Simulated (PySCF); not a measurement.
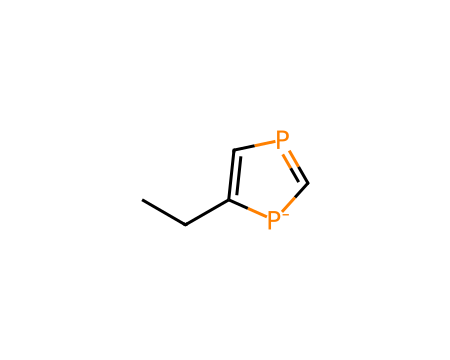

State: charge −1, singlet. Computed geometry: GFN2-xTB optimisation. No frequency run is at hand to confirm it as a minimum. Level of theory: B3LYP/def2-SVPD, gas phase (PySCF 2.14.0).

Computed properties:

The species is C₅H₇P₂⁻ (`CCc1cpc[p-]1`).
- HOMO energy (Kohn–Sham orbital): −0.57 eV
- mean static polarisability: 125.1 bohr³

The geometry is semi-empirical. Around P such bond lengths and angles can be off by a tenth of an ångström or more and by several degrees, and values that hang on the shape move with them.

Timing: the TDDFT B3LYP/def2-SVPD run behind this (14 atoms in its input) took 32 s of wall time on one thread of Arm Neoverse V1, with a peak memory of 0.84 GiB. The host was shared with other jobs, which can slow a run.
